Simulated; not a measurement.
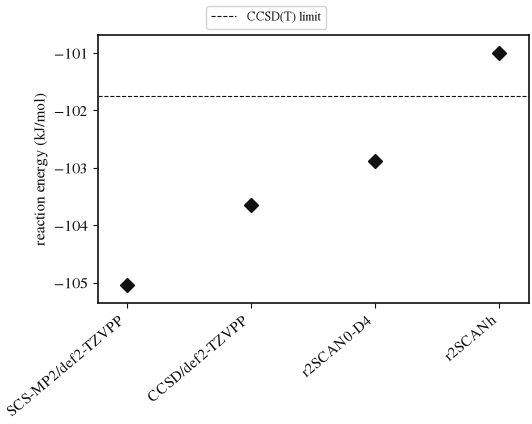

Electronic reaction energy of CH₇BSSi (BC[SiH2]S) + SiH₄O₂ (O[SiH2]O) → Si₂H₆SO₂ (O[SiH2]O[SiH2]S) + CH₅B (BC) (SMILES in brackets) at several levels (functionals in def2-TZVPP unless a basis is named), isolated molecules at PBE0-D4 triple-zeta geometries, minima by their frequencies, no zero-point or thermal terms. The line is frozen-core CCSD(T) at the basis limit (MP2 extrapolated from triple and quadruple zeta, plus CCSD(T) less MP2 in a smaller set). No dispersion term is added to r2SCANh. The distance of SCS-MP2/def2-TZVPP and CCSD/def2-TZVPP to the limit includes basis error.

What range do the values span, the line included?

Answer. From −105.0 kJ/mol (SCS-MP2/def2-TZVPP) to −101.0 kJ/mol (r2SCANh).

What do zero-point energy and temperature add?

Answer. Zero-point change −0.6 kJ/mol; at 298.15 K and 1 bar the CCSD(T) limit plus thermal terms gives an enthalpy of reaction of −101.7 and a free energy of −103.3 kJ/mol (harmonic PBE0-D4 modes, ideal gas).

Note: one conformer of each flexible molecule.
